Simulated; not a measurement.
# Single-point calculation of GdPd3B

- system: GdPd3B (5 atoms in the cell)
- method: DFT PBE, scalar-relativistic, plane waves, PAW, spin-polarised

The structure was built on a prototype by a generator; it need not be a known phase. Figures and captions count atoms from 1; the log counts them from 0 in places.

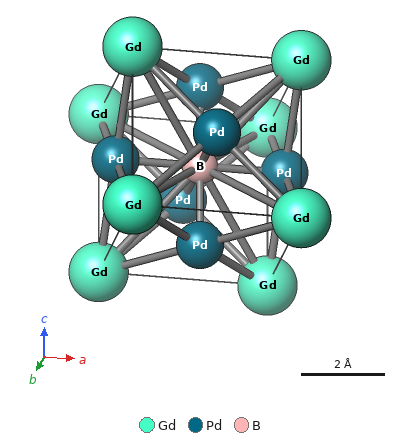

Figure 1. The structure (ball-and-stick view of the cell of the calculation, seen at an oblique angle). An atom can appear more than once, as a periodic image.

Key numbers

- outcome: converged
- space group (tolerance 0.01 Å): Pm-3m (221)
- electrons treated: 75
- free energy: −30409.0839 eV
- Fermi energy: 20.000 eV
- gap on the k-point mesh: none (metallic)
- net moment of the cell: 7.12 μB
- integrated absolute moment: 7.13 μB
- pressure: 22.84 GPa
- largest force (length of the vector): under 0.001 eV/Å
- hardware: 8 threads of Arm Neoverse V1, 24 GiB of memory available, shared host
- wall time: 1.9 s (CPU time 12 s)
- peak memory: 0.48 GiB

Remarks

The electronic state found may not be the lowest one. The cell is under a pressure of 23 GPa at this level, so it is not at its equilibrium volume.

Input file
```yaml
crystal:
  lattice:
    - [4.15977605, 0.0, 0.0]
    - [0.0, 4.15977605, 0.0]
    - [0.0, 0.0, 4.15977605]
  atoms:
    - { symbol: Gd, position: [0.0, 0.0, 0.0], spin: 7.0 }
    - { symbol: Pd, position: [0.0, 0.5, 0.5] }
    - { symbol: Pd, position: [0.5, 0.0, 0.5] }
    - { symbol: Pd, position: [0.5, 0.5, 0.0] }
    - { symbol: B, position: [0.5, 0.5, 0.5] }
basis:
  ecutwfc: 420
kpoints:
  mp_grid: { grid: [4, 4, 4] }
hamiltonian:
  xc: pbe
scf:
  occupations: { method: gaussian, width: 0.1 }
  lower_state_search: "off"
output:
  forces: true
  stress: true
  eigenvalues: true
  populations: true
  hubbard: { sites: [{ species: Gd, l: f }] }
magnetization:
  spin_polarized: true
```

Command:
```bash
dft run input.yaml --threads 8 --pin off --max-ram 14336MiB --backend cpu --events-out ev --progress --plain --runs-dir out
```

Output
```
Gd: projections on atomic orbitals take those of the free atom [Kr 4d10] 4f7 5s2 5p6 5d1 6s2, of charge +0.00 (hamiltonian.pseudopotentials.projection_atoms); the dataset's partial waves leave at most 2.5e-4 of an orbital's norm unspanned inside its sphere
Engine: dft, aarch64-unknown-linux-gnu
Pseudopotentials: kind: paw
Pseudopotential: Gd, paw, valence charge 18, recommended cutoff 420 eV (normal), Gd.paw
Pseudopotential: Pd, paw, valence charge 18, recommended cutoff 420 eV (normal), Pd.paw
Pseudopotential: B, paw, valence charge 3, recommended cutoff 420 eV (normal), B.paw
Functional definition: PBE
  parameter kappa = 0.804
  parameter beta = 0.06672455060314922
  exchange = pbe_x(kappa = kappa, mu = beta*pi^2/3)
  correlation = pbe_c(beta = beta)
Crystal: 5 atoms, lattice volume = 71.980 Å³
Basis set: ecut = 420 eV, 1365 PW (Γ), exchange–correlation on 60×60×60 points (8 copies of the dense FFT grid, shifted against one another)
Bands: 50, of which v1, the nominal top of the filled ones, is band 38 counted from 1 (37 counted from 0)
Symmetry: 48 space group operations
Space group: Pm-3m (ITA 221), of the structure as read, at distance tolerance 4.2e-5 Å
Magnetic group: BNS 221.92 (UNI 1594), of the structure as read, at distance tolerance 4.2e-5 Å
k-points: 10 of 64
Non-local potential: Gd, projectors of the file, l = 0: 3, l = 1: 2, l = 2: 2, l = 3: 3
Non-local potential: Pd, projectors of the file, l = 0: 2, l = 1: 2, l = 2: 2, l = 3: 1
Non-local potential: B, projectors of the file, l = 0: 2, l = 1: 2, l = 2: 1
PAW form: soft (Blöchl's): semilocal exchange-correlation on the pseudo side does not see the compensation charge
PAW one-centre angular grid: Gd, 590 points (default); XC on 64 Gauss nodes
PAW one-centre angular grid: Pd, 590 points (default); XC on 64 Gauss nodes
PAW one-centre angular grid: B, 110 points (default); XC on 64 Gauss nodes
Initial density: superposition of atomic densities (chi_scale 0.1, normalization cell, long waves kept (reshape's long-wave potential 0.00 eV rms))
Starting moments: Σ|m| = 7 μB on 1 of 5 sites
Initial wavefunctions: pseudopotential atomic-orbital guess
Functional: x = pbe(κ = 0.804, μ = 0.2195149727645171), c = pbe(β = 0.06672455060314922)
SCF iter   1: F=—  HF=-30451.664574 eV  |F-HF|=—  |Δ(HF+E_count)|=         —  Δρ=6.04e-1 (↑3.05e-1 ↓6.04e-1)  dr2=8.10e2  dr2_m=2.55e1  M=0.620 μB ∫|m|=1.300 μB  β_m=0.02  ethr=3.10e-3  ⟨swp⟩=6.0  Hψ=3262  notcnv=0  defer=2
Mixer restart at iter 1: flushing history
preconditioner: auto → Kerker (q_TF=auto, 2.747 Å⁻¹)  [metal: Δε(μ)=0.020 eV  Ē_g=9.626 eV  σ=0.100 eV  W_gap=0.11  n_scr=26 (ndim 8)  ℏωp=30.6 eV  f_vac=0.000  D(μ)=5.89/eV (n_scr^D=80)]
spin=Collinear: Kerker preconditioning applied to the charge; magnetization (m = ρ↑ − ρ↓) channel mixes plain (no charge-response kernel on spin).
SCF iter   2: F=—  HF=-30435.184759 eV  |F-HF|=—  |Δ(HF+E_count)|=    1.65e1  Δρ=5.61e-1 (↑2.81e-1 ↓5.61e-1)  dr2=6.99e2  dr2_m=2.21e1  M=0.966 μB ∫|m|=1.210 μB  β_m=0.03  ethr=3.10e-3  ⟨swp⟩=2.2  Hψ=1690  notcnv=0  defer=74
Mixer restart at iter 2: flushing history
SCF iter   3: F=—  HF=-30422.399004 eV  |F-HF|=—  |Δ(HF+E_count)|=    1.28e1  Δρ=3.17e-1 (↑2.38e-1 ↓3.17e-1)  dr2=3.30e2  dr2_m=3.73e0  M=3.123 μB ∫|m|=3.282 μB  β_m=0.04  ethr=3.10e-3  ⟨swp⟩=2.2  Hψ=1588  notcnv=0  defer=79
Mixer restart at iter 3: flushing history
SCF iter   4: F=—  HF=-30416.243585 eV  |F-HF|=—  |Δ(HF+E_count)|=    6.16e0  Δρ=2.09e-1 (↑1.76e-1 ↓2.09e-1)  dr2=4.96e1  dr2_m=1.62e1  M=7.178 μB ∫|m|=7.358 μB  β_m=0.18  ethr=3.10e-3  ⟨swp⟩=2.7  Hψ=1555  notcnv=0  defer=77
Mixer restart at iter 4: flushing history
SCF iter   5: F=—  HF=-30413.970601 eV  |F-HF|=—  |Δ(HF+E_count)|=    2.27e0  Δρ=1.79e-1 (↑1.49e-1 ↓1.79e-1)  dr2=3.77e1  dr2_m=1.15e1  M=7.039 μB ∫|m|=7.193 μB  β_m=0.28  ethr=3.10e-3  ⟨swp⟩=2.5  Hψ=1299  notcnv=0  defer=58
Mixer restart at iter 5: flushing history
SCF iter   6: F=—  HF=-30411.269768 eV  |F-HF|=—  |Δ(HF+E_count)|=    2.70e0  Δρ=1.45e-1 (↑1.15e-1 ↓1.45e-1)  dr2=2.52e1  dr2_m=7.02e0  M=7.073 μB ∫|m|=7.162 μB  β_m=0.35  ethr=3.10e-3  ⟨swp⟩=2.0  Hψ=1580  notcnv=0  defer=58
Mixer restart at iter 6: flushing history
SCF iter   7: F=—  HF=-30408.880572 eV  |F-HF|=—  |Δ(HF+E_count)|=    2.39e0  Δρ=1.08e-1 (↑8.31e-2 ↓1.08e-1)  dr2=1.58e1  dr2_m=3.43e0  M=7.079 μB ∫|m|=7.133 μB  β_m=0.55  ethr=3.10e-3  ⟨swp⟩=2.2  Hψ=1721  notcnv=0  defer=61
Mixer restart at iter 7: flushing history
SCF iter   8: F=—  HF=-30406.840607 eV  |F-HF|=—  |Δ(HF+E_count)|=    2.04e0  Δρ=6.86e-2 (↑4.79e-2 ↓6.86e-2)  dr2=7.03e0  dr2_m=1.05e0  M=7.103 μB ∫|m|=7.131 μB  β_m=0.24  ethr=3.10e-3  ⟨swp⟩=2.1  Hψ=1588  notcnv=0  defer=61
Mixer restart at iter 8: flushing history
spin-set hold released at iteration 8 (site moments contracting): the magnetisation degrees of freedom join the quasi-Newton model from the next iteration; the mixer history was flushed
SCF iter   9: F=—  HF=-30407.287511 eV  |F-HF|=—  |Δ(HF+E_count)|=   4.47e-1  Δρ=5.30e-2 (↑3.40e-2 ↓5.30e-2)  dr2=2.32e0  dr2_m=8.28e-1  M=7.121 μB ∫|m|=7.144 μB  β_m=0.30  ethr=3.10e-3  ⟨swp⟩=2.6  Hψ=1639  notcnv=0  defer=60
SCF iter  10: F=—  HF=-30409.169223 eV  |F-HF|=—  |Δ(HF+E_count)|=    1.88e0  Δρ=1.99e-2 (↑1.55e-2 ↓1.99e-2)  dr2=4.31e-1  dr2_m=8.12e-2  M=7.133 μB ∫|m|=7.147 μB  β_m=0.43  ethr=3.10e-3  ⟨swp⟩=2.5  Hψ=1677  notcnv=0  defer=60
SCF iter  11: F=—  HF=-30409.128546 eV  |F-HF|=—  |Δ(HF+E_count)|=   4.07e-2  Δρ=1.12e-2 (↑4.90e-3 ↓1.12e-2)  dr2=2.11e-1  dr2_m=9.18e-3  M=7.169 μB ∫|m|=7.182 μB  β_m=0.44  ethr=5.74e-4  ⟨swp⟩=2.5  Hψ=1901  notcnv=0  defer=78
SCF iter  12: F=—  HF=-30409.098842 eV  |F-HF|=—  |Δ(HF+E_count)|=   2.97e-2  Δρ=5.57e-3 (↑2.21e-3 ↓5.57e-3)  dr2=5.47e-2  dr2_m=2.37e-3  M=7.152 μB ∫|m|=7.164 μB  β_m=0.72  ethr=2.81e-4  ⟨swp⟩=2.0  Hψ=1109  notcnv=0  defer=78
SCF iter  13: F=—  HF=-30409.082254 eV  |F-HF|=—  |Δ(HF+E_count)|=   1.66e-2  Δρ=1.18e-3 (↑1.18e-3 ↓7.24e-4)  dr2=2.37e-3  dr2_m=2.90e-4  M=7.130 μB ∫|m|=7.140 μB  β_m=0.71  ethr=7.29e-5  ⟨swp⟩=2.0  Hψ=1582  notcnv=0  defer=78
SCF iter  14: F=—  HF=-30409.083510 eV  |F-HF|=—  |Δ(HF+E_count)|=   1.26e-3  Δρ=7.97e-4 (↑4.00e-4 ↓7.97e-4)  dr2=6.58e-4  dr2_m=9.62e-5  M=7.120 μB ∫|m|=7.130 μB  β_m=0.85  ethr=3.16e-6  ⟨swp⟩=2.0  Hψ=1444  notcnv=0  defer=78
SCF iter  15: F=—  HF=-30409.083842 eV  |F-HF|=—  |Δ(HF+E_count)|=   3.32e-4  Δρ=3.67e-4 (↑1.49e-4 ↓3.67e-4)  dr2=1.02e-4  dr2_m=2.90e-5  M=7.119 μB ∫|m|=7.128 μB  β_m=0.93  ethr=8.78e-7  ⟨swp⟩=2.0  Hψ=1583  notcnv=0  defer=78
SCF iter  16: F=—  HF=-30409.083832 eV  |F-HF|=—  |Δ(HF+E_count)|=   9.93e-6  Δρ=7.06e-5 (↑3.52e-5 ↓7.06e-5)  dr2=1.05e-5  dr2_m=6.23e-7  M=7.118 μB ∫|m|=7.126 μB  β_m=0.96  ethr=1.36e-7  ⟨swp⟩=2.0  Hψ=1411  notcnv=0  defer=78
SCF iter  17: F=—  HF=-30409.083896 eV  |F-HF|=—  |Δ(HF+E_count)|=   6.37e-5  Δρ=1.21e-5 (↑1.13e-5 ↓1.21e-5)  dr2=5.56e-7  dr2_m=9.60e-10  M=7.118 μB ∫|m|=7.127 μB  β_m=0.98  ethr=1.40e-8  ⟨swp⟩=1.6  Hψ=1220  notcnv=0  defer=78
iter 18 met the thresholds in force, and the SCF goes on: an eigenvalue changes by 1.55 meV, over its tolerance of 0.50 meV (output.eigenvalues, Limitations)
SCF iter  18: F=-30409.083896 eV  HF=-30409.083896 eV  |F-HF|=6.38e-8  |Δ(HF+E_count)|=   7.60e-8  Δρ=7.55e-6 (↑2.51e-6 ↓7.55e-6)  dr2=8.19e-8  dr2_m=6.56e-9  M=7.118 μB ∫|m|=7.127 μB  β_m=0.99  ethr=1.33e-10  ⟨swp⟩=9.9  Hψ=4765  notcnv=0
SCF iter  19: F=-30409.083896 eV  HF=-30409.083896 eV  |F-HF|=8.71e-9  |Δ(HF+E_count)|=   7.72e-9  Δρ=1.82e-6 (↑1.82e-6 ↓1.67e-6)  dr2=7.68e-9  dr2_m=1.29e-10  M=7.118 μB ∫|m|=7.127 μB  ethr=1.09e-10  ⟨swp⟩=2.1  Hψ=2964  notcnv=0
SCF 1 converged in 19 iterations: F = -30409.083896 eV  dr2 = 7.68e-9
  greatest PAW one-centre occupation: 1.000 electrons in one spin orbital (limit 2), on the Gd atom at site 0 (counted from 0), in its partial waves of l = 0
```

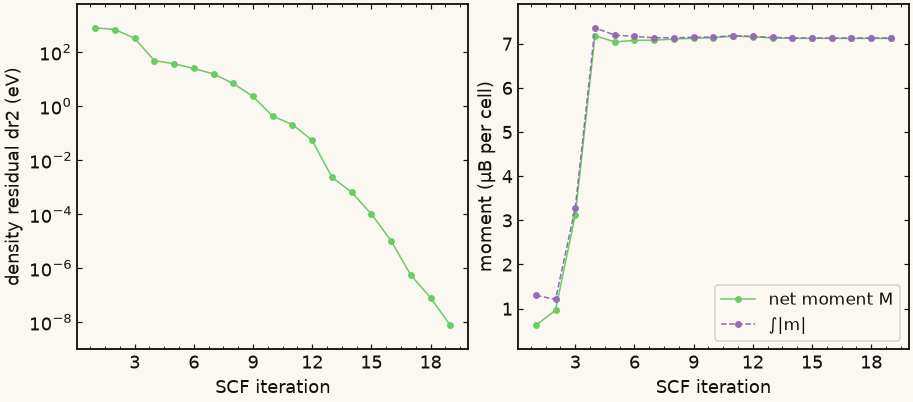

Figure 2. Convergence of the self-consistent field: density residual dr2 and magnetic moment against the SCF iteration. The residual falls at every step. The net moment goes from 0.6 to 7.1 μB per cell.

```
SCF converged after 19 iterations
an eigenvalue changed by more than its tolerance at an iteration that met the thresholds in force, so the SCF went on 1 time: the last check found none over its tolerance
Magnetization: 7.1180 μB (41.0590 up, 33.9410 down)
Absolute magnetization: 7.1289 μB (∫|ρ↑−ρ↓|, with the PAW one-centre terms)
Spin contamination: 0.0371 ħ² per cell (⟨S²⟩ above its minimum at these occupations)
Per-site moments (μB) at R_I (Å): [(6.912102030413709, 1.2133299144336112), (0.019028806105100417, 0.8579538103125), (0.019028806105100857, 0.8579538103125), (0.019028806105101357, 0.8579538103125), (0.006385506656651852, 0.8579538103125)]
Free energy (F): -30409.083896 eV
Harris-Foulkes:  -30409.083896 eV  (|F-HF|=8.71e-9)
Internal energy: -30409.066533 eV  (E = F + TS)
E sigma→0 (E₀):  -30409.075214 eV
Entropy (-TS):   -0.017363 eV (-3.473 meV/atom)
Fermi energy:    20.000244 eV
--- Per-component energies (eV) ---
  E_band       = -331.759324
  E_kinetic    = 2007.087157
  E_local      = -7295.173137  (includes V_loc(G=0)·N_el)
  E_nonlocal   = 950.531086
  E_hartree    = 3019.661780
  E_xc         = -778.877665
  E_vxc        = -936.010413  (∫ρ·V_xc dr)
  E_paw        = -17779.897832  (= ΣΔE_a)
  E_vpaw       = -1097.526821  (= ΣTr[D̂ρ^β])
  E_aug_tail   = 0.000688  (compensation charges beyond the density's cutoff)
  E_ewald      = -10532.398610
  E_smearing   = -0.017363  (= −TS)
  E_closure    = 0.000000  (closes the sum)
  Σ components = -30409.083896   (vs F -30409.083896, Δ=0.00e0)
--- Forces (eV/Å), atoms counted from 1 ---
  atom   1  Gd    -0.00000000     0.00000000     0.00000000
  atom   2  Pd     0.00000000    -0.00000000     0.00000000
  atom   3  Pd     0.00000000    -0.00000000     0.00000000
  atom   4  Pd     0.00000000    -0.00000000     0.00000000
  atom   5  B      0.00000000     0.00000000    -0.00000000
  max |Σ_I F_I| component: 8.62e-29 eV/Å
--- Stress (GPa, compression-positive) ---
       22.837231      -0.000000       0.000000
        0.000000      22.837231       0.000000
        0.000000       0.000000      22.837231
  P = ⅓ Tr σ = 22.8372 GPa (228.372 kbar)
--- Band table (eV; the first three rows and the last of 20) ---
  k-point 0 ↑: bands = ["-65.4065", "-65.3836", "-65.3836", "-31.3634", "-31.3634", "-31.3634", "-31.0353", "-31.0353", "-31.0353", "-31.0312", "-31.0312", "-31.0312", "-25.0630", "-2.5356", "-2.5356", "-2.5356", "8.9015", "13.5055", "14.1739", "14.1739", "14.1739", "14.2134", "14.2134", "15.5164", "15.5164", "15.5164", "15.5210", "15.5219", "15.5219", "15.5219", "16.3527", "16.3527", "16.3527", "16.8231", "16.8231", "18.1160", "18.1965", "18.1965", "18.1965", "18.3455", "18.3455", "18.3455", "22.0022", "22.0022", "24.7748", "24.7748", "24.7748", "26.5382", "27.1581", "27.1581"]
  k-point 1 ↑: bands = ["-65.4036", "-65.3865", "-65.3835", "-31.3594", "-31.3594", "-31.3551", "-31.0452", "-31.0378", "-31.0378", "-31.0327", "-31.0327", "-31.0318", "-25.0587", "-2.6112", "-2.5424", "-2.5424", "9.3543", "14.0309", "14.3263", "14.4223", "14.4223", "14.5503", "14.6335", "15.1739", "15.4700", "15.4700", "15.4935", "15.4996", "15.4996", "15.5458", "15.5751", "16.1260", "16.4675", "16.4675", "16.8713", "16.8713", "16.8781", "17.7870", "17.8563", "18.1973", "19.8253", "19.8253", "21.8047", "22.8561", "23.3077", "23.3077", "24.6263", "26.1493", "26.7267", "26.8843"]
  k-point 2 ↑: bands = ["-65.3988", "-65.3913", "-65.3835", "-31.3552", "-31.3552", "-31.3463", "-31.0557", "-31.0416", "-31.0416", "-31.0331", "-31.0331", "-31.0324", "-25.0544", "-2.6851", "-2.5493", "-2.5493", "9.9930", "13.6822", "14.5169", "14.9001", "14.9181", "14.9216", "14.9216", "15.2855", "15.2855", "15.3232", "15.3717", "15.4468", "15.4468", "15.6331", "15.6713", "15.7602", "15.8801", "15.8801", "16.8924", "16.9870", "17.0438", "17.0438", "17.3112", "18.1981", "20.2433", "20.2433", "21.5670", "22.6966", "22.6966", "23.2324", "24.4930", "25.7521", "25.9925", "26.3990"]
  k-point 9 ↓: bands = ["-65.3735", "-65.3735", "-65.3735", "-31.4593", "-31.2631", "-31.2631", "-31.0837", "-31.0837", "-31.0837", "-30.9653", "-30.9653", "-30.9653", "-22.0092", "-0.4482", "-0.4482", "-0.4482", "12.3842", "12.3842", "12.3842", "13.0394", "14.7488", "15.5079", "15.5079", "15.5079", "15.8754", "15.8754", "15.8754", "16.8409", "16.8409", "18.0494", "18.0494", "18.0494", "20.4878", "20.4878", "20.4878", "20.5280", "20.5280", "20.5280", "20.6770", "20.6770", "20.6770", "20.7141", "21.2627", "21.2627", "21.2627", "25.5594", "25.5594", "27.1781", "27.1781", "27.1781"]
--- Löwdin populations: 5 sites ---
  site symbol       q [e]    m [muB]
     0     Gd     18.3640     7.0102
     1     Pd     17.1530     0.0181
     2     Pd     17.1530     0.0181
     3     Pd     17.1530     0.0181
     4      B      4.6045     0.0324
  spilling = 0.007632 (of n_electrons = 75.000000)
--- Occupation matrices: 1 shell (Löwdin-built; ε = 2.00e-2, provisional) ---
  Gd0 f_4F: site group Oh (m-3m)
  Gd0 f_4F up     Tr n = 6.9966  λ = 0.999 0.999 0.999 1.000 1.000 1.000 1.000  [7× z3 0.14 (T1u 0.43) T1u(0.43)]
  Gd0 f_4F dn     Tr n = 0.1580  λ = 0.007 0.018 0.018 0.018 0.033 0.033 0.033  [7× z3 0.14 (T1u 0.43) T1u(0.43)]
  Tr n, λ and their labels are of the run-group-symmetrised matrices; stabiliser: 48 of 96 elements of G0×{1,Θ} (closed), max defect 4.1e-15 at τ = 4.2e-3
```

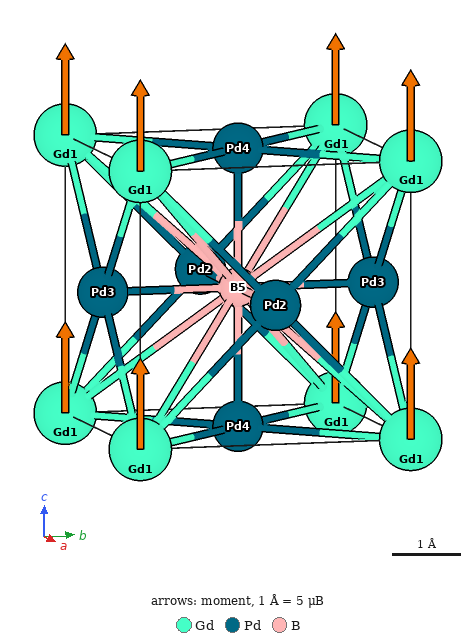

Figure 3. Magnetic moments of the sites as orange arrows (ball-and-stick view of the cell of the calculation, seen slightly off an axis; atoms are numbered from 1 in the order of the input); small moments hardly show. The run is collinear, so the axis drawn is arbitrary. Site moments: Gd1 (6.91 μB). They are counted near the atoms and needn't add up to the moment of the cell.

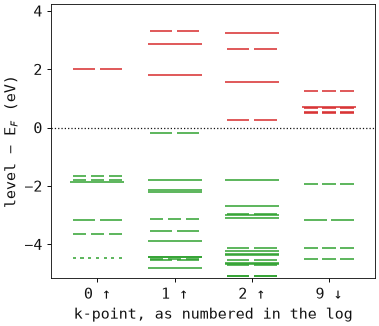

Figure 4. Kohn–Sham levels near the Fermi level (dotted) at the few k-points that the log prints; levels within 0.02 eV of each other stand side by side. The system is metallic on the full mesh.
